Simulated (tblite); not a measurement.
# C4H10O2Si2: geometry relaxation (part 1 of 2)

The run: geometry relaxation of C4H10O2Si2, SMILES C#CCCO[SiH2]O[SiH3]. Method and program: GFN2-xTB geometry optimisation, gas phase (tblite 0.8.0).

It belongs to a series of runs on one base structure; here: Si replaced by C.

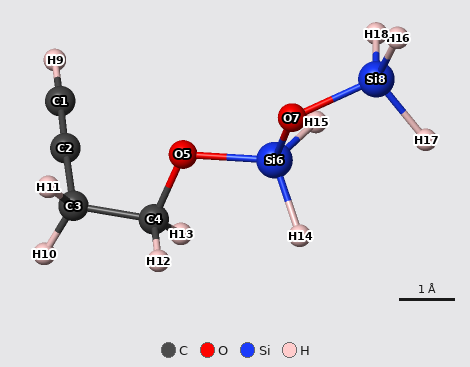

The structure as given in the input (ball-and-stick view, seen at a tilt; atoms are numbered from 1 in the order of the input). Bond lengths as drawn: C–C 1.20 to 1.52 Å, C–H 1.06 to 1.12 Å, C–O 1.39 Å, H–Si 1.47 to 1.48 Å and O–Si 1.71 to 1.72 Å.

The input:
```
{"job": {"kind": "relax", "xc": "GFN2-xTB", "basis": "xTB"}, "charge": 0, "multiplicity": 1}
C     -3.084300     2.140100    -0.359800
C     -2.921000     0.969100    -0.150400
C     -2.679500    -0.482900     0.112500
C     -1.376600    -0.850100    -0.570300
O     -0.396400    -0.072500     0.031600
Si     1.161600    -0.368200    -0.620100
O      2.245600    -0.468200     0.707500
Si     3.759200     0.142100     0.171000
H     -3.246800     3.171900    -0.547200
H     -3.564500    -1.008800    -0.336900
H     -2.631300    -0.635900     1.194800
H     -1.198800    -1.928100    -0.321300
H     -1.370400    -0.631100    -1.634700
H      1.240000    -1.660700    -1.337900
H      1.621000     0.740100    -1.480200
H      4.779000     0.173100     1.226300
H      4.134300    -0.705000    -0.980000
H      3.519900     1.481600    -0.381200
```

The first line tells a small driver script what to run in tblite; the rest is the geometry in Å.

Run as:
```bash
OMP_NUM_THREADS=1 python <driver script> task.json out
```

Log:
```
step      E/eV     max force
  0    -688.59850    3.280
  1    -688.97179    1.754
  2    -689.06617    4.182
  3    -689.09911    3.570
  4    -689.19432    0.911
  5    -689.22497    0.439
  6    -689.26787    0.990
  7    -689.30994    0.893
  8    -689.37143    0.535
  9    -689.41433    0.587
 10    -689.44393    0.543
 11    -689.47719    0.439
 12    -689.50628    0.480
 13    -689.54324    0.469
 14    -689.58140    0.355
 15    -689.61151    0.361
 16    -689.62935    0.322
 17    -689.64067    0.254
 18    -689.64694    0.194
 19    -689.65281    0.199
 20    -689.65992    0.223
 21    -689.66584    0.210
 22    -689.66970    0.151
 23    -689.67236    0.119
 24    -689.67494    0.134
 25    -689.67798    0.152
 26    -689.68132    0.159
 27    -689.68455    0.124
 28    -689.68779    0.155
 29    -689.69134    0.152
 30    -689.69513    0.133
 31    -689.69811    0.111
 32    -689.70077    0.121
 33    -689.70318    0.129
 34    -689.70579    0.147
 35    -689.70901    0.140
 36    -689.71279    0.157
 37    -689.71656    0.140
 38    -689.71996    0.138
 39    -689.72327    0.141
 40    -689.72745    0.159
 41    -689.73343    0.234
 42    -689.74022    0.249
 43    -689.74537    0.150
 44    -689.74802    0.101
 45    -689.74916    0.080
 46    -689.74984    0.145
 47    -689.75094    0.103
 48    -689.75223    0.088
 49    -689.75291    0.083
 50    -689.75362    0.070
 51    -689.75429    0.072
 52    -689.75518    0.093
 53    -689.75627    0.111
 54    -689.75746    0.094
 55    -689.75846    0.061
 56    -689.75928    0.066
 57    -689.76005    0.073
 58    -689.76085    0.077
 59    -689.76158    0.067
 60    -689.76215    0.052
 61    -689.76258    0.051
 62    -689.76299    0.057
 63    -689.76342    0.052
 64    -689.76377    0.050
 65    -689.76411    0.048
 66    -689.76442    0.042
 67    -689.76489    0.050
 68    -689.76507    0.042
 69    -689.76530    0.026
 70    -689.76553    0.030
 71    -689.76577    0.030
 72    -689.76600    0.034
 73    -689.76592    0.084
 74    -689.76619    0.027
 75    -689.76626    0.021
 76    -689.76659    0.055
 77    -689.76677    0.036
 78    -689.76697    0.031
 79    -689.76720    0.033
 80    -689.76742    0.065
 81    -689.76782    0.093
 82    -689.76841    0.097
 83    -689.76907    0.110
 84    -689.76481    0.328
 85    -689.76834    0.223
 86    -689.76372    0.310
 87    -689.77103    0.075
 88    -689.77170    0.075
 89    -689.77236    0.129
 90    -689.77321    0.073
 91    -689.77488    0.046
 92    -689.77587    0.045
 93    -689.77653    0.037
 94    -689.77675    0.034
 95    -689.77700    0.034
 96    -689.77733    0.047
 97    -689.77780    0.042
 98    -689.77843    0.053
 99    -689.77883    0.038
100    -689.77903    0.035
101    -689.77926    0.036
102    -689.77960    0.038
103    -689.77994    0.055
104    -689.78044    0.076
105    -689.78097    0.074
106    -689.78151    0.062
107    -689.78201    0.066
108    -689.78252    0.120
109    -689.78298    0.229
110    -689.78380    0.097
111    -689.78500    0.189
112    -689.78579    0.144
113    -689.78641    0.056
114    -689.78673    0.062
115    -689.78699    0.060
116    -689.78723    0.032
117    -689.78747    0.036
118    -689.78763    0.030
119    -689.78775    0.038
120    -689.78788    0.041
121    -689.78808    0.048
122    -689.78840    0.055
123    -689.78877    0.053
124    -689.78904    0.036
125    -689.78919    0.021
126    -689.78930    0.027
127    -689.78943    0.035
128    -689.78958    0.030
129    -689.78974    0.026
130    -689.78990    0.034
131    -689.79010    0.045
132    -689.79037    0.049
133    -689.79068    0.047
134    -689.79094    0.044
135    -689.79110    0.044
136    -689.79124    0.042
137    -689.79144    0.046
138    -689.79176    0.038
139    -689.79210    0.043
140    -689.79238    0.040
141    -689.79260    0.033
142    -689.79278    0.034
143    -689.79298    0.040
144    -689.79325    0.047
145    -689.79370    0.056
146    -689.79440    0.073
147    -689.79542    0.088
148    -689.79653    0.078
149    -689.79744    0.057
150    -689.79789    0.097
151    -689.79835    0.063
152    -689.79874    0.053
153    -689.79969    0.060
154    -689.80013    0.061
155    -689.80085    0.044
156    -689.80119    0.047
157    -689.80142    0.032
158    -689.80156    0.030
159    -689.80169    0.027
160    -689.80174    0.016
161    -689.80178    0.015
162    -689.80182    0.013
163    -689.80185    0.017
164    -689.80189    0.018
165    -689.80191    0.013
166    -689.80193    0.010
```

Trajectory as extended XYZ (Å, eV, eV/Å), 12 of the 167 frames kept, from step=0 to step=166:
```
18
Properties=species:S:1:pos:R:3:forces:R:3 step=0 energy=-688.59850
C    -3.0843    2.1401   -0.3598   -0.0080  -0.1820   0.0210
C    -2.9210    0.9691   -0.1504    0.0120  -0.4720   0.3210
C    -2.6795   -0.4829    0.1125   -1.4890   1.5840  -0.9240
C    -1.3766   -0.8501   -0.5703   -0.4520  -0.7280   1.0430
O    -0.3964   -0.0725    0.0316    3.0990  -0.5790  -0.9040
Si    1.1616   -0.3682   -0.6201   -0.5520   0.2380   2.3010
O     2.2456   -0.4682    0.7075    0.4720   1.0800  -2.5280
Si    3.7592    0.1421    0.1710   -0.8150  -0.5530   0.3900
H    -3.2468    3.1719   -0.5472    0.0810  -0.4490   0.0680
H    -3.5645   -1.0088   -0.3369    0.7850   0.1070   0.4640
H    -2.6313   -0.6359    1.1948    0.0490  -0.0820  -0.2550
H    -1.1988   -1.9281   -0.3213    0.0440   0.5070  -0.7010
H    -1.3704   -0.6311   -1.6347   -0.3110  -0.3770  -0.1730
H     1.2400   -1.6607   -1.3379   -0.0420   0.3420   0.2660
H     1.6210    0.7401   -1.4802   -0.6100  -0.2790   0.0820
H     4.7790    0.1731    1.2263   -0.4840  -0.1780  -0.0380
H     4.1343   -0.7050   -0.9800    0.0630   0.0920   0.3320
H     3.5199    1.4816   -0.3812    0.1580  -0.0700   0.2350
18
Properties=species:S:1:pos:R:3:forces:R:3 step=15 energy=-689.61151
C    -3.1135    2.1588   -0.3508    0.0190   0.1780  -0.0570
C    -2.9125    0.9996   -0.1441   -0.0880  -0.1670   0.1220
C    -2.6967   -0.4043    0.1361    0.0990  -0.0140  -0.0480
C    -1.4067   -0.9057   -0.5053    0.2010   0.0180   0.0110
O    -0.2616   -0.3884    0.1073    0.1060  -0.0470   0.2600
Si    1.1341   -0.3877   -0.6994   -0.0440   0.0640   0.0950
O     2.3082   -0.1794    0.3836    0.0000   0.1020  -0.0480
Si    3.8661    0.2064    0.1275    0.0100  -0.0300   0.2290
H    -3.2654    3.1787   -0.5405   -0.0070   0.0130  -0.0130
H    -3.5028   -1.0040   -0.2995   -0.1090   0.1190   0.1720
H    -2.6510   -0.5534    1.2179   -0.0470  -0.0340  -0.0430
H    -1.3691   -2.0029   -0.4317   -0.0250   0.1240  -0.1530
H    -1.3804   -0.5958   -1.5517   -0.1880  -0.2380  -0.1950
H     1.3869   -1.7010   -1.2781    0.0050  -0.0610  -0.2100
H     1.1319    0.7175   -1.6592   -0.0020  -0.1220  -0.0540
H     4.4603   -0.0404    1.4455   -0.0710   0.0930  -0.1830
H     4.4033   -0.6903   -0.9029    0.0040   0.1190   0.0670
H     3.8602    1.5987   -0.3311    0.1390  -0.1180   0.0470
18
Properties=species:S:1:pos:R:3:forces:R:3 step=30 energy=-689.69513
C    -3.0874    2.1696   -0.3473    0.0260   0.0100  -0.0020
C    -2.8760    1.0201   -0.0925   -0.0260  -0.0220   0.0030
C    -2.6751   -0.3885    0.1806    0.0350   0.0040   0.0120
C    -1.4383   -0.9529   -0.5253   -0.0180   0.0250   0.0290
O    -0.2489   -0.5271    0.0840    0.0090  -0.0170  -0.1160
Si    1.1154   -0.4127   -0.7771   -0.0460  -0.0540  -0.1130
O     2.2963   -0.0364    0.2546   -0.1130  -0.0060  -0.0520
Si    3.8941    0.2486    0.1883   -0.0980   0.0100  -0.0340
H    -3.2639    3.1819   -0.5584    0.0280  -0.0020   0.0100
H    -3.5499   -0.9385   -0.1837    0.0230   0.0100   0.0790
H    -2.5746   -0.5432    1.2579   -0.0030   0.0160  -0.0160
H    -1.4809   -2.0505   -0.4812    0.0580   0.0680  -0.0410
H    -1.4573   -0.6472   -1.5799    0.0360  -0.0760   0.0730
H     1.4328   -1.6989   -1.4128    0.0290   0.0510   0.0540
H     0.9762    0.6261   -1.7993    0.0470   0.0200   0.0360
H     4.3571   -0.0236    1.5372   -0.0080  -0.0270   0.1080
H     4.4663   -0.6556   -0.8039    0.0580  -0.0240  -0.0220
H     4.1053    1.6352   -0.2175   -0.0380   0.0170  -0.0070
18
Properties=species:S:1:pos:R:3:forces:R:3 step=45 energy=-689.74916
C    -2.9647    2.1670   -0.3228   -0.0050   0.0090  -0.0040
C    -2.7998    1.0161   -0.0420    0.0060   0.0320   0.0080
C    -2.5951   -0.3782    0.2879    0.0120   0.0120   0.0050
C    -1.4977   -1.0132   -0.5777   -0.0040  -0.0070   0.0330
O    -0.2346   -0.5887   -0.1615   -0.0290   0.0470   0.0360
Si    1.1103   -0.4148   -1.0305   -0.0210  -0.0330   0.0000
O     2.2053    0.0638    0.0518    0.0320  -0.0610  -0.0050
Si    3.7940    0.2778    0.2913   -0.0440   0.0250  -0.0520
H    -3.1195    3.1772   -0.5565    0.0120   0.0140  -0.0140
H    -3.5350   -0.9200    0.1391    0.0600  -0.0070  -0.0180
H    -2.3092   -0.4542    1.3403    0.0310  -0.0300  -0.0190
H    -1.5476   -2.1037   -0.4710    0.0060  -0.0420  -0.0280
H    -1.6674   -0.7639   -1.6331    0.0540   0.0020   0.0440
H     1.5564   -1.6881   -1.6005   -0.0370   0.0040  -0.0210
H     0.9747    0.6221   -2.0477   -0.0240   0.0170  -0.0400
H     3.9955   -0.0295    1.7035   -0.0120   0.0130  -0.0150
H     4.5374   -0.6315   -0.5883   -0.0350   0.0430   0.0580
H     4.0884    1.6682   -0.0587   -0.0030  -0.0410   0.0300
18
Properties=species:S:1:pos:R:3:forces:R:3 step=60 energy=-689.76215
C    -2.9071    2.1665   -0.3175    0.0090  -0.0040  -0.0050
C    -2.7465    1.0204   -0.0148    0.0270   0.0240   0.0150
C    -2.5391   -0.3709    0.3279   -0.0270  -0.0070   0.0010
C    -1.4880   -1.0249   -0.5760   -0.0240   0.0050   0.0080
O    -0.2146   -0.6029   -0.1993   -0.0220  -0.0340   0.0100
Si    1.0864   -0.4334   -1.1321   -0.0160   0.0050   0.0170
O     2.1950    0.0409   -0.0676    0.0490  -0.0030  -0.0160
Si    3.7405    0.2944    0.3332   -0.0050  -0.0170   0.0140
H    -3.0516    3.1734   -0.5724   -0.0020   0.0050  -0.0010
H    -3.4868   -0.9066    0.2299   -0.0090  -0.0230  -0.0040
H    -2.1963   -0.4430    1.3637   -0.0110   0.0110  -0.0150
H    -1.5451   -2.1169   -0.4697    0.0140   0.0180  -0.0100
H    -1.6812   -0.7724   -1.6259   -0.0130  -0.0150   0.0230
H     1.4931   -1.7072   -1.7266    0.0160  -0.0020  -0.0110
H     0.9007    0.6047   -2.1419    0.0160   0.0140  -0.0090
H     3.8110   -0.0041    1.7621    0.0000   0.0060  -0.0450
H     4.5717   -0.6003   -0.4735    0.0140  -0.0010   0.0250
H     4.0489    1.6884    0.0243   -0.0140   0.0190   0.0030
18
Properties=species:S:1:pos:R:3:forces:R:3 step=75 energy=-689.76626
C    -2.8123    2.1657   -0.3120    0.0000   0.0040   0.0070
C    -2.6701    1.0266    0.0247    0.0120   0.0060   0.0130
C    -2.4741   -0.3614    0.3885    0.0050  -0.0010  -0.0110
C    -1.4931   -1.0496   -0.5684    0.0030  -0.0070  -0.0060
O    -0.1870   -0.6621   -0.2720   -0.0050   0.0030   0.0030
Si    1.0591   -0.4559   -1.2744   -0.0020  -0.0050   0.0010
O     2.2375    0.0327   -0.2978    0.0020  -0.0060  -0.0170
Si    3.6732    0.3164    0.3818   -0.0030   0.0090   0.0170
H    -2.9451    3.1689   -0.5872    0.0000   0.0010  -0.0010
H    -3.4349   -0.8828    0.3608    0.0040   0.0080  -0.0040
H    -2.0676   -0.4179    1.4016   -0.0140   0.0040  -0.0040
H    -1.5700   -2.1388   -0.4547    0.0020  -0.0050   0.0120
H    -1.7442   -0.7961   -1.6050   -0.0030  -0.0150  -0.0050
H     1.4566   -1.7191   -1.8975    0.0070  -0.0030  -0.0070
H     0.8073    0.5952   -2.2570    0.0010   0.0060   0.0090
H     3.5256    0.0108    1.8019   -0.0030  -0.0090   0.0190
H     4.6611   -0.5543   -0.2568   -0.0100   0.0070  -0.0130
H     3.9690    1.7281    0.1471    0.0040   0.0030  -0.0130
```

Cost: the GFN2-xTB geometry optimisation behind this (18 atoms in its input) took 2.4 s of wall time on one thread of Arm Neoverse N1, with a peak memory of 0.18 GiB. The host was shared, so the time is rough.
